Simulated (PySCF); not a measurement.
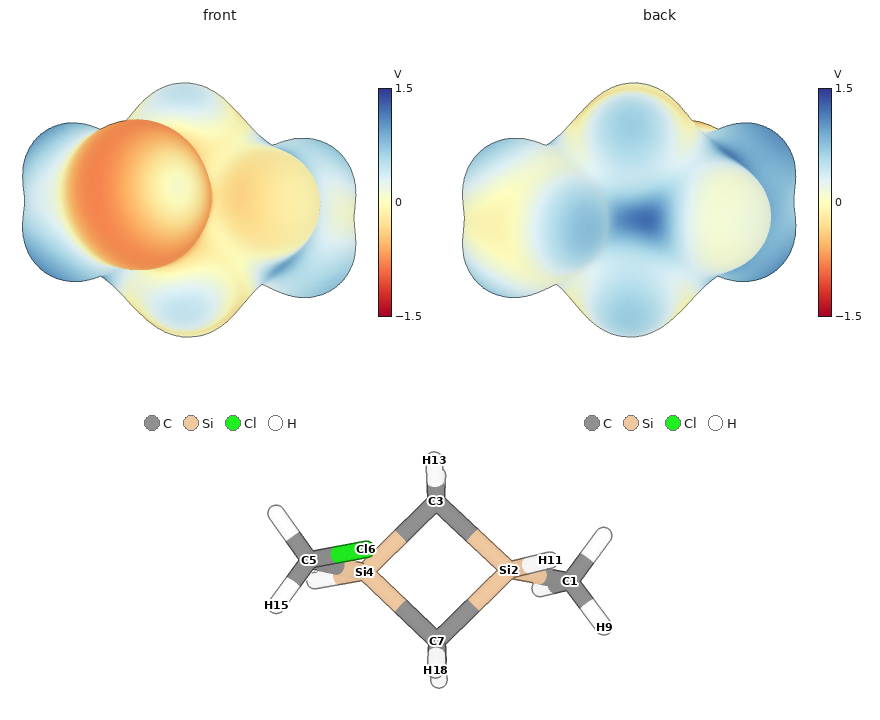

*C4H11ClSi2. The electrostatic potential painted on the density surface at 0.002 e/bohr³, seen from the front and from behind; the colour scale runs from red (negative) to blue (positive). The bare structure is drawn below in the same view.*

Geometry: GFN2-xTB.

Theory: PySCF 2.14.0, PBE0/pcSseg-1, SCF density, gas phase, non-relativistic.

```csv
atom,x (Å),y (Å),z (Å)
C,2.8935,-0.0760,-0.0718
Si,1.1793,0.5602,-0.5725
C,0.0596,-0.7818,-1.3821
Si,-1.2052,-0.6642,0.0478
C,-2.8724,0.0818,-0.5150
Cl,-2.5664,1.5850,-1.4200
C,-0.0693,0.6210,0.8934
H,2.8190,-0.9980,0.4963
H,3.4143,0.6507,0.5426
H,3.5097,-0.2715,-0.9430
H,1.2824,1.8056,-1.3409
H,0.5255,-1.7571,-1.4890
H,-0.3323,-0.5129,-2.3585
H,-1.5217,-1.8921,0.7895
H,-3.5168,0.3447,0.3191
H,-3.4223,-0.5772,-1.1812
H,0.3392,0.2964,1.8460
H,-0.5249,1.5917,1.0632
```

Which sites attract a positive test charge, and which a negative one?

Answer. A positive charge is drawn to the negative regions and a negative charge to the positive ones. The most negative region (about −0.8 V, or −18 kcal/mol for a unit charge) lies over Cl6, the most positive (about +1.1 V, or +25 kcal/mol for a unit charge) over Si2 and Si4.

How polar is the molecule by this calculation?

Answer. Its dipole moment is 1.86 D.

Timing: the PBE0/pcSseg-1 NMR shielding run behind this (18 atoms in its input) took 62 s of wall time on one thread of Intel Xeon at 2.7 GHz, with a peak memory of 1 GiB. The host was shared with other jobs, which can slow a run.
